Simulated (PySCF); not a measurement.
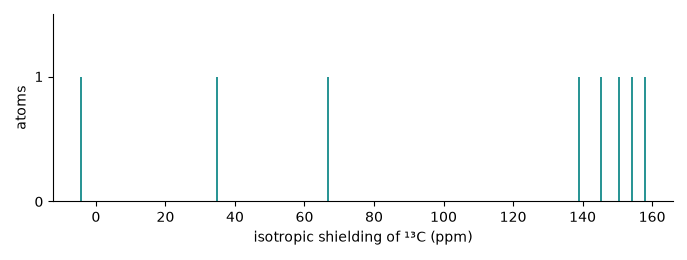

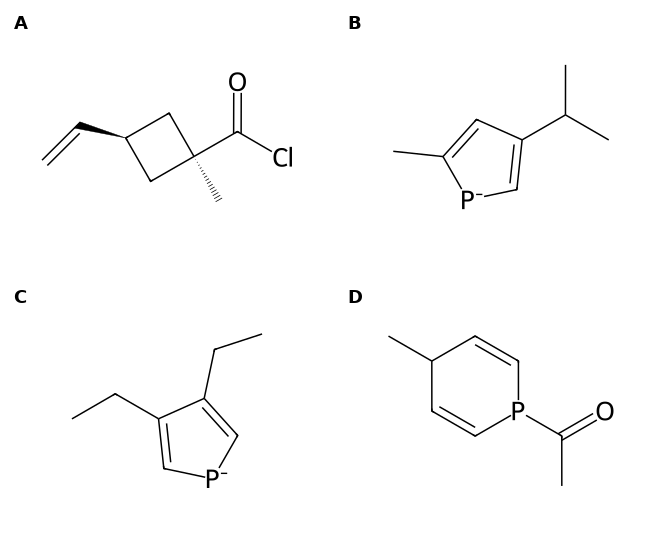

The sticks are computed shieldings of one of the molecules, for one fixed geometry (GFN2-xTB) with near-equal lines merged to their mean. Low shielding means a high chemical shift. Method: GIAO PBE0/pcSseg-1 NMR shielding, non-relativistic, gas phase (PySCF 2.14.0).

> Match the spectrum to a structure.

A, `C=C[C@H]1C[C@@](C)(C(=O)Cl)C1`. Its 8 C atoms give lines at −4.2, 34.9, 66.8, 138.9, 145.3, 150.5, 154.3, 157.8 ppm.

The geometry is semi-empirical. Around P such bond lengths and angles can be off by a tenth of an ångström or more and by several degrees, and values that hang on the shape move with them.

Cost: 4 timed runs behind this (PBE0/pcSseg-1 NMR shielding; inputs of 21 atoms) took 1.9 to 2.8 min of wall time each, on one thread (processor not recorded).
